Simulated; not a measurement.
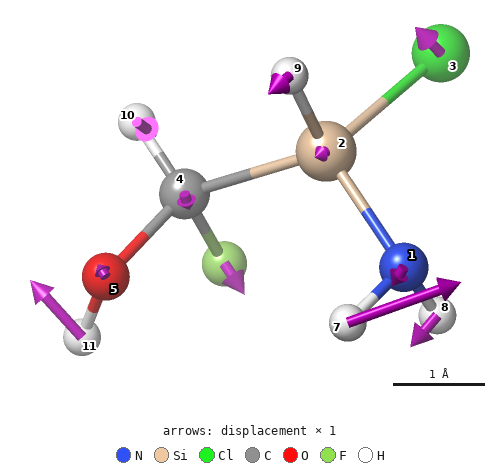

A relaxation of CH₅ClFNOSi. The starting structure is drawn; purple arrows show the displacements, at their true length. The two geometries are superimposed by the best rigid fit.

The picture is a ball-and-stick view, seen at a tilt.

The run was meant to prepare an end point of a later path (inversion) calculation, from a guessed geometry; whether the relaxed structure still is that end point isn't judged here.

Theory: RKS revPBE/def2-SVP. Settings: no spin polarisation; force threshold 0.015 eV/Å; at most 40 steps.

Question: Which element moves most?

Answer: Hydrogen: up to 1.34 Å, against 0.48 Å for chlorine.

Question: Describe the change and its energy.

Answer: An H atom moves most after the best rigid fit: 1.34 Å. Largest moves by element: H 1.34 Å, Cl 0.48 Å, F 0.42 Å, N 0.27 Å, C 0.23 Å, Si 0.18 Å. Among the contacts that change: C–H 1.027 → 1.118 Å, Cl–Si 2.062 → 2.117 Å, C–O 1.428 → 1.387 Å, H–N 1.064 → 1.025 Å. Among the angles between lasting bonds that change: Si–N–H 104.0° → 116.8°, Si–N–H 109.9° → 120.8°, N–Si–C 115.8° → 105.9°. Among other motions, groups turn about C–O by about 50°, C–Si by about 25°. The energy falls by 0.819 eV in 23 accepted moves (29 points after the start). The largest force component goes from 3.6 to 0.013 eV/Å. The line search rejected the trial steps at points 10, 11, 14, 20, 23, 26 of the run, counted from 0. Cost: 89 s on 2 threads of Arm Neoverse V2 (shared host), peak memory 0.21 GiB.
